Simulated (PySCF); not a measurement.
**BPNH4Cl+ (SMILES [NH2+]B(P)Cl): levels of theory compared**

Aim: a comparison of 3 runs (UHF/pc-0, UHF/pc-1, UHF/aug-pc-1) of BPNH4Cl+. 

Program for the calculation: PySCF 2.14.0.

## 1. The molecule

BPNH4Cl+ has 8 atoms, charge +1, and is taken as a doublet. As SMILES, `[NH2+]B(P)Cl`. Geometry: relaxed at GFN2-xTB. This is one conformer, not always the lowest.

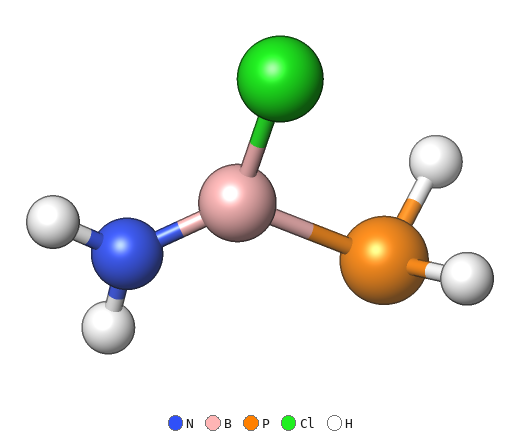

Viewed from a chosen angle; nitrogen blue, boron pink, phosphorus orange, chlorine green, hydrogen white.

## 2. The response to a field at UHF/pc-0 (run 1)

Input file run.py:

```python
import numpy
from pyscf import gto
from pyscf.prop.polarizability import uhf

mol = gto.M(
    atom='''
N     -0.550930     1.437510    -0.087330
B     -0.212450     0.142860    -0.322570
P      0.759070    -1.029360     0.905990
Cl    -0.510220    -0.815990    -1.710200
H     -1.050120     2.018610    -0.748600
H     -0.341330     1.942280     0.762890
H      1.874910    -1.484900     0.212860
H      0.031070    -2.211020     0.986960
''',
    max_memory=1860,
    basis='pc-0',
    charge=1,
    verbose=4,
    spin=1,
)

hf = mol.UHF()
hf.conv_tol = 1e-10
hf.kernel()
if not hf.converged:
    hf = hf.newton().run(hf.mo_coeff, hf.mo_occ)

energy = hf.e_tot
print('E(%s) = %.9f' % ('HF', energy))
pol = uhf.Polarizability(hf)
alpha = pol.polarizability()
print('isotropic polarizability %.4f bohr^3' % (numpy.trace(alpha) / 3))
alpha_w = pol.polarizability_with_freq(freq=0.0774)
beta = pol.hyper_polarizability()
```

Command:

```bash
$ OMP_NUM_THREADS=1 python run.py
```

Standard output:

```text
PySCF version 2.14.0

[... 104 lines left out ...]
converged SCF energy = -880.840557177336  <S^2> = 0.75555096  2S+1 = 2.0055433
[... 3 lines left out ...]
isotropic polarizability 39.0332 bohr^3
```

Run time: 2.3 s. Hardware: 1 thread of Arm Neoverse V1, shared host; peak memory 0.13 GiB.

## 3. The polarisability at UHF/pc-1 (run 2)

Input file run.py:

```python
# [NH2+]B(P)Cl
import numpy
from pyscf import gto
from pyscf.prop.polarizability import uhf

system = gto.M(
    atom='''
N       -0.550930       1.437510      -0.087330
B       -0.212450       0.142860      -0.322570
P        0.759070      -1.029360       0.905990
Cl      -0.510220      -0.815990      -1.710200
H       -1.050120       2.018610      -0.748600
H       -0.341330       1.942280       0.762890
H        1.874910      -1.484900       0.212860
H        0.031070      -2.211020       0.986960
''',
    charge=1,
    max_memory=1860,
    basis='pc-1',
    spin=1,
    verbose=4,
)

mf = system.UHF()
mf.conv_tol = 1e-10
mf.kernel()
if not mf.converged:
    mf = mf.newton().run(mf.mo_coeff, mf.mo_occ)

etot = mf.e_tot
print(f'total energy: {etot:.8f} hartree')
pol = uhf.Polarizability(mf)
alpha = pol.polarizability()
print('isotropic polarizability %.4f bohr^3' % (numpy.trace(alpha) / 3))
alpha_w = pol.polarizability_with_freq(freq=0.0774)
beta = pol.hyper_polarizability()
```

Command:

```bash
$ OMP_NUM_THREADS=1 python run.py
```

Standard output:

```text
PySCF version 2.14.0

[... 104 lines left out ...]
converged SCF energy = -881.44875380772  <S^2> = 0.75720705  2S+1 = 2.0071941
total energy: -881.44875381 hartree
[... 2 lines left out ...]
isotropic polarizability 45.0233 bohr^3
```

Run time: 11 s. Hardware: 1 thread of Arm Neoverse V1, shared host; peak memory 0.17 GiB.

## 4. The polarisability at UHF/aug-pc-1 (run 3)

Input file run.py:

```python
# [NH2+]B(P)Cl
import numpy
from pyscf import gto
from pyscf.prop.polarizability import uhf

mol = gto.M(
    atom='''
N     -0.550930     1.437510    -0.087330
B     -0.212450     0.142860    -0.322570
P      0.759070    -1.029360     0.905990
Cl    -0.510220    -0.815990    -1.710200
H     -1.050120     2.018610    -0.748600
H     -0.341330     1.942280     0.762890
H      1.874910    -1.484900     0.212860
H      0.031070    -2.211020     0.986960
''',
    spin=1,
    max_memory=1860,
    verbose=3,
    basis='aug-pc-1',
    charge=1,
)

calc0 = mol.UHF()
calc0.conv_tol = 1e-10
calc0.kernel()
if not calc0.converged:
    calc0 = calc0.newton().run(calc0.mo_coeff, calc0.mo_occ)

e_tot = calc0.e_tot
print('Final energy', e_tot)
pol = uhf.Polarizability(calc0)
alpha = pol.polarizability()
print('isotropic polarizability %.4f bohr^3' % (numpy.trace(alpha) / 3))
alpha_w = pol.polarizability_with_freq(freq=0.0774)
beta = pol.hyper_polarizability()
```

Command:

```bash
$ OMP_NUM_THREADS=1 python run.py
```

Standard output:

```text
converged SCF energy = -881.465834302071  <S^2> = 0.75817943  2S+1 = 2.0081628
Final energy -881.4658343020712
isotropic polarizability 53.0027 bohr^3
```

It took 70 s on 1 thread of Arm Neoverse V1, shared host; peak memory 0.46 GiB.

## 5. The series

| run | level | energy (Eh) | HOMO energy (eV) | LUMO energy (eV) | ⟨S²⟩ | wall time |
| --- | --- | --- | --- | --- | --- | --- |
| 1 | UHF/pc-0 | -880.840557 | -17.05 | -6.73 | 0.756 | 2.3 s |
| 2 | UHF/pc-1 | -881.448754 | -16.90 | -6.34 | 0.757 | 11 s |
| 3 | UHF/aug-pc-1 | -881.465834 | -16.80 | -6.20 | 0.758 | 70 s |

## 6. Results

```
                                   quantity          value
                        run 3: total energy  -881.46583 Eh
  run 3: HOMO energy (highest over α and β)      -16.80 eV
   run 3: LUMO energy (lowest over α and β)       -6.20 eV
                                run 3: ⟨S²⟩          0.758
          run 3: mean static polarisability     53.0 bohr³
run 3: mean polarisability at ω = 0.0774 Eh     55.2 bohr³
```

**Reading.** Over the runs the total energy spans 17.015 eV. All runs together took 83 s, the longest 70 s.
